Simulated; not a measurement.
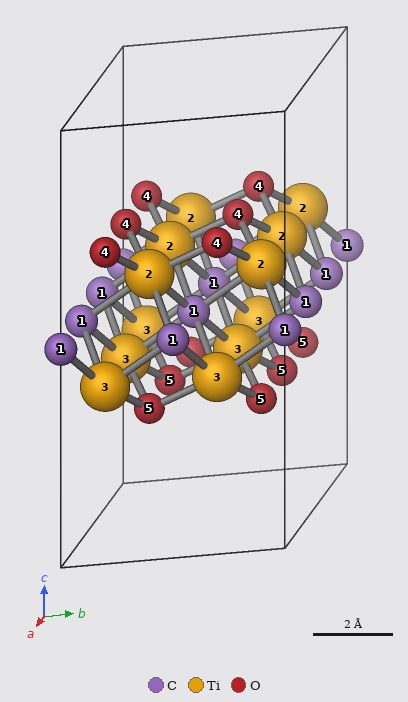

Fig. 1: The structure (ball-and-stick view of the 3 × 2 repeat of the cell, with the vacuum cut short, seen slightly off an axis; atoms are numbered from 1 in the order of the input). An atom can appear more than once, as a periodic image. Near neighbours in the periodic cell (some may lie outside the picture): C has 6 Ti at 2.18 Å; Ti has 3 C at 2.18 Å and 3 O at 1.96 Å; O has 3 Ti at 1.96 Å.

# Ti₂CO₂: single-point calculation

System: Ti₂CO₂ (slab, 5 atoms in the cell).
Method: DFT, LDA, plane waves, PAW, no spin polarisation.

The geometry comes from this level: r2SCAN. Figures and captions count atoms from 1; the log counts them from 0 in places.

**The program's output**
```
scf.n_extra_bands = 5 over 20 filled bands (N_el = 40.0): the run solves 25 bands
Engine: dft, x86_64-unknown-linux-gnu
Pseudopotentials: kind: paw
Pseudopotential: C, paw, valence charge 4, recommended cutoff 420 eV (normal), C.paw
Pseudopotential: Ti, paw, valence charge 12, recommended cutoff 420 eV (normal), Ti.paw
Pseudopotential: O, paw, valence charge 6, recommended cutoff 420 eV (normal), O.paw
Functional definition: SPW92
  exchange = slater_x
  correlation = pw_c
Crystal: 5 atoms, lattice volume = 261.978 Å³
Basis set: ecut = 420 eV, 5031 PW (Γ)
Bands: 25, of which v1, the nominal top of the filled ones, is band 20 counted from 1 (19 counted from 0)
Symmetry: 12 space group operations
Space group: P-3m1 (ITA 164), of the structure as read, at distance tolerance 6.4e-5 Å
k-points: 19 of 144
Non-local potential: C, projectors of the file, l = 0: 2, l = 1: 2, l = 2: 1
Non-local potential: Ti, projectors of the file, l = 0: 3, l = 1: 2, l = 2: 3, l = 3: 1
Non-local potential: O, projectors of the file, l = 0: 2, l = 1: 2, l = 2: 1
PAW form: soft (Blöchl's): semilocal exchange-correlation on the pseudo side does not see the compensation charge
PAW frozen core: C, regenerated for the run's functional, and the local potential with it (the file was generated under x = pbe(κ = 0.804, μ = 0.2195149727645171), c = pbe(β = 0.06672455060314922))
PAW frozen core: Ti, regenerated for the run's functional, and the local potential with it (the file was generated under x = pbe(κ = 0.804, μ = 0.2195149727645171), c = pbe(β = 0.06672455060314922))
PAW frozen core: O, regenerated for the run's functional, and the local potential with it (the file was generated under x = pbe(κ = 0.804, μ = 0.2195149727645171), c = pbe(β = 0.06672455060314922))
PAW one-centre angular grid: C, 110 points (default); XC on 64 Gauss nodes
PAW one-centre angular grid: Ti, 590 points (default); XC on 64 Gauss nodes
PAW one-centre angular grid: O, 110 points (default); XC on 64 Gauss nodes
Initial density: superposition of atomic densities (neutral atoms: chi_scale 0, normalization atom), corrected by the library's trained network
Initial wavefunctions: pseudopotential atomic-orbital guess
Functional: x = slater, c = lda
SCF iter   1: F=—  HF=-6259.602358 eV  |F-HF|=—  |Δ(HF+E_count)|=         —  Δρ=6.76e-3  dr2=1.15e-1  ethr=1.77e-3  ⟨swp⟩=6.5  Hψ=2623  notcnv=0  defer=50
preconditioner: auto → Resta (q_TF=auto, 1.995 Å⁻¹)  ε∞=2.7  [insulator: Δε(μ)=0.219 eV  Ē_g=8.535 eV  n_scr=20 (ndim 8)  ℏωp=11.2 eV  f_vac=0.779  ε∞_Penn≈2.7  vacuum switching on, ρ_ref=5.3e-3 e/Å³]
SCF iter   2: F=—  HF=-6259.591346 eV  |F-HF|=—  |Δ(HF+E_count)|=   1.10e-2  Δρ=5.70e-3  dr2=9.39e-2  ethr=2.88e-4  ⟨swp⟩=3.1  Hψ=1076  notcnv=0  defer=56
SCF iter   3: F=—  HF=-6259.576285 eV  |F-HF|=—  |Δ(HF+E_count)|=   1.51e-2  Δρ=1.57e-3  dr2=6.59e-3  ethr=2.35e-4  ⟨swp⟩=2.4  Hψ=739  notcnv=0  defer=56
SCF iter   4: F=—  HF=-6259.575669 eV  |F-HF|=—  |Δ(HF+E_count)|=   6.16e-4  Δρ=4.52e-4  dr2=5.94e-4  ethr=1.65e-5  ⟨swp⟩=3.2  Hψ=1043  notcnv=0  defer=56
SCF iter   5: F=—  HF=-6259.575820 eV  |F-HF|=—  |Δ(HF+E_count)|=   1.51e-4  Δρ=2.41e-4  dr2=1.98e-4  ethr=1.49e-6  ⟨swp⟩=3.5  Hψ=1087  notcnv=0  defer=56
SCF iter   6: F=—  HF=-6259.575814 eV  |F-HF|=—  |Δ(HF+E_count)|=   5.60e-6  Δρ=1.14e-4  dr2=7.28e-5  ethr=4.94e-7  ⟨swp⟩=3.1  Hψ=895  notcnv=0  defer=56
SCF iter   7: F=—  HF=-6259.575804 eV  |F-HF|=—  |Δ(HF+E_count)|=   1.04e-5  Δρ=3.03e-5  dr2=3.89e-6  ethr=1.82e-7  ⟨swp⟩=2.8  Hψ=764  notcnv=0  defer=53
SCF iter   8: F=—  HF=-6259.575809 eV  |F-HF|=—  |Δ(HF+E_count)|=   5.26e-6  Δρ=8.09e-6  dr2=2.40e-7  ethr=9.73e-9  ⟨swp⟩=3.3  Hψ=915  notcnv=0  defer=52
SCF iter   9: F=-6259.575809 eV  HF=-6259.575809 eV  |F-HF|=9.08e-9  |Δ(HF+E_count)|=   1.73e-7  Δρ=3.00e-6  dr2=1.91e-8  ethr=2.50e-10  ⟨swp⟩=20.4  Hψ=3259  notcnv=0
SCF 1 converged in 9 iterations: F = -6259.575809 eV  dr2 = 1.91e-8
  greatest PAW one-centre occupation: 0.999 electrons in one spin orbital (limit 2), on the Ti atom at site 2 (counted from 0), in its partial waves of l = 0
NSCF: frozen V_eff on 4 k-points
SCF converged after 9 iterations
Free energy (F): -6259.575809 eV
Harris-Foulkes:  -6259.575809 eV  (|F-HF|=9.08e-9)
Internal energy: -6259.575809 eV  (E = F + TS)
E sigma→0 (E₀):  -6259.575809 eV
Fermi energy:    -6.040370 eV
--- Per-component energies (eV) ---
  E_band       = -1039.896988
  E_kinetic    = 982.049547
  E_local      = -120090.138824  (includes V_loc(G=0)·N_el)
  E_nonlocal   = 143.185219
  E_hartree    = 59417.211296
  E_xc         = -388.271711
  E_vxc        = -491.995912  (∫ρ·V_xc dr)
  E_paw        = -2379.336156  (= ΣΔE_a)
  E_vpaw       = -417.447726  (= ΣTr[D̂ρ^β])
  E_aug_tail   = 0.005285  (compensation charges beyond the density's cutoff)
  E_ewald      = 56054.810960
  E_core_change = 0.908576  (= ΣΔE_core)
  E_smearing   = -0.000000  (= −TS)
  E_closure    = -0.000000  (closes the sum)
  Σ components = -6259.575809   (vs F -6259.575809, Δ=0.00e0)
--- Forces (eV/Å), atoms counted from 1 ---
  atom   1  C     -0.00000000     0.00000000     0.00000000
  atom   2  Ti    -0.00000000     0.00000000    -0.05294203
  atom   3  Ti     0.00000000     0.00000000     0.05294203
  atom   4  O     -0.00000000     0.00000000    -0.47083224
  atom   5  O      0.00000000    -0.00000000     0.47083224
  max |Σ_I F_I| component: 1.11e-16 eV/Å
--- 2D stress c σ (N/m, compression-positive) ---
       -6.870734       0.000000       0.000000
       -0.000000      -6.870734       0.000000
        0.000000       0.000000       0.000000
  P = ½ c Tr σ = -6.8707 N/m
--- Band table (eV; the first three rows and the last of 19) ---
  k-point 0: bands = ["-63.1525", "-63.1246", "-39.8280", "-39.6248", "-39.5107", "-39.5107", "-39.4943", "-39.4943", "-24.7309", "-24.6412", "-16.9428", "-12.0315", "-11.2214", "-11.2214", "-10.8746", "-10.8746", "-10.6646", "-7.1987", "-6.0404", "-6.0404", "-5.4839", "-5.4839", "-4.6697", "-4.6697", "-4.5460"]
  k-point 1: bands = ["-63.1477", "-63.1206", "-39.8178", "-39.6313", "-39.5378", "-39.5295", "-39.5194", "-39.5000", "-24.6849", "-24.6047", "-16.9113", "-11.9526", "-11.3179", "-11.1637", "-11.0278", "-10.8377", "-10.4832", "-7.0787", "-6.8128", "-6.5422", "-5.2713", "-4.9979", "-4.7468", "-4.6280", "-4.1976"]
  k-point 2: bands = ["-63.1345", "-63.1098", "-39.7892", "-39.6856", "-39.6299", "-39.5694", "-39.5423", "-39.5163", "-24.5656", "-24.5090", "-16.8015", "-11.8086", "-11.4012", "-11.2662", "-11.0134", "-10.7451", "-10.1667", "-7.9807", "-7.1181", "-7.0521", "-5.4183", "-4.7795", "-4.4759", "-4.1706", "-3.8121"]
  k-point 18: bands = ["-63.0643", "-63.0643", "-39.9185", "-39.9185", "-39.8404", "-39.7773", "-39.5950", "-39.5950", "-24.1165", "-24.1165", "-15.4785", "-11.5600", "-11.5473", "-11.0695", "-11.0695", "-10.2460", "-10.2460", "-9.2172", "-8.9011", "-8.9011", "-4.9840", "-4.5646", "-4.5646", "-3.7340", "-3.2865"]
```

**File bands.tsv**
```
# k_distance	band_0	band_1	band_2	band_3	band_4	band_5	band_6	band_7	band_8	band_9	band_10	band_11	band_12	band_13	band_14	band_15	band_16	band_17	band_18	band_19	band_20	band_21	band_22	band_23	band_24
# fermi_ev = -6.040370
# lock_threshold_ev = 1e-6
# [0, 0, 0] at k_distance = 0.000000
# [0.5, 0, 0] at k_distance = 1.201769
# [0.3333333333, 0.3333333333, 0] at k_distance = 1.895611
# [0, 0.5, 0] at k_distance = 2.589452
# levels_relative_to = fermi_ev
# free_energy_ev = -6259.575809
# largest_residual_norms_ev = 7.790e-4 8.105e-4 8.970e-4 5.628e-4 6.255e-4 6.135e-4 5.031e-4 5.481e-4 1.689e-3 2.026e-3 3.892e-3 2.389e-3 2.863e-3 2.586e-3 3.480e-3 2.559e-3 3.222e-3 2.432e-3 2.773e-3 3.189e-3 3.158e-3 2.790e-3 3.134e-3 3.145e-3 3.581e-3
0.000000	-57.112134	-57.084223	-33.787657	-33.584399	-33.470320	-33.470320	-33.453976	-33.453976	-18.690555	-18.600853	-10.902471	-5.991133	-5.181031	-5.181031	-4.834233	-4.834233	-4.624253	-1.158301	0.000000	0.000000	0.556436	0.556436	1.370710	1.370710	1.494350
1.201769	-57.036804	-57.027535	-34.014688	-33.969595	-33.607956	-33.590161	-33.546492	-33.532842	-18.147126	-18.138456	-9.629386	-6.522927	-5.671699	-4.623274	-4.563527	-4.424125	-4.163630	-3.590533	-1.901117	-1.552535	0.273384	1.507668	2.110095	2.114729	2.217903
1.895611	-57.023895	-57.023895	-33.878180	-33.878180	-33.800064	-33.736900	-33.554662	-33.554662	-18.076150	-18.076150	-9.438110	-5.519638	-5.506895	-5.029123	-5.029123	-4.205674	-4.205674	-3.176833	-2.860772	-2.860772	1.056413	1.475808	1.475808	2.306419	2.753907
2.589452	-57.036804	-57.027535	-34.014688	-33.969595	-33.607956	-33.590161	-33.546492	-33.532842	-18.147126	-18.138456	-9.629386	-6.522927	-5.671699	-4.623274	-4.563527	-4.424125	-4.163630	-3.590533	-1.901117	-1.552535	0.273384	1.507668	2.110095	2.114729	2.217903
```

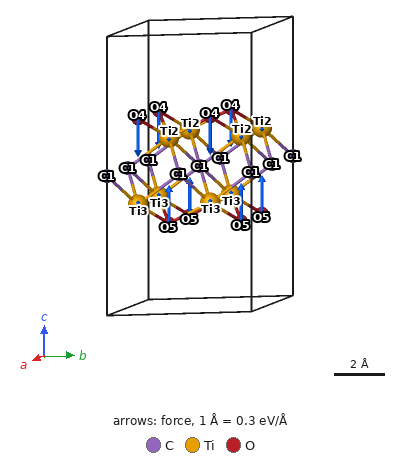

Fig. 2: Forces on the atoms as blue arrows (ball-and-stick view of the 2 × 2 repeat of the cell, with the vacuum cut short, seen slightly off an axis; atoms are numbered from 1 in the order of the input). The largest act on O4, O5 (0.47 eV/Å). The geometry is not a stationary point of this energy.

This output came from the following input.

**Input file**
```yaml
crystal:
  lattice:
    - [3.0185488761, 0.0, 0.0]
    - [-1.5092744381, 2.6141400093, 0.0]
    - [0.0, 0.0, 33.2]
  atoms:
    - { symbol: C, position: [0.0, 0.0, 0.3012048193] }
    - { symbol: Ti, position: [0.3333333333, 0.6666666667, 0.3405223637] }
    - { symbol: Ti, position: [0.6666666667, 0.3333333333, 0.2618872749] }
    - { symbol: O, position: [0.6666666667, 0.3333333333, 0.3674728539] }
    - { symbol: O, position: [0.3333333333, 0.6666666667, 0.2349367847] }
  periodic: [true, true, false]
kpoints:
  mp_grid: { grid: [12, 12, 1] }
  band_path:
    path:
      - [0.0, 0.0, 0.0]
      - [0.5, 0.0, 0.0]
      - [0.3333333333, 0.3333333333, 0.0]
      - [0.0, 0.5, 0.0]
    npoints: 1
hamiltonian:
  xc: lda
scf:
  occupations: { method: fixed }
  n_extra_bands: 5
output:
  forces: true
  stress: true
  eigenvalues: true
```

Launched with:
```bash
dft run input.yaml --threads 4 --pin off --max-ram 5529MiB --backend cpu --events-out ev --progress --plain --runs-dir out
```

**Results in brief**

| quantity | value |
| --- | --- |
| outcome | converged |
| electrons treated | 40 |
| free energy | −6259.5758 eV |
| Fermi energy | −6.040 eV |
| gap on the k-point mesh | 0.27 eV |
| largest force (length of the vector) | 0.471 eV/Å |
| hardware | 4 threads of Intel Xeon @ 2.50GHz (Skylake/Cascade Lake), 32 GiB of memory available, shared host |
| wall time | 4.7 s (CPU time 16 s) |
| peak memory | 0.67 GiB |
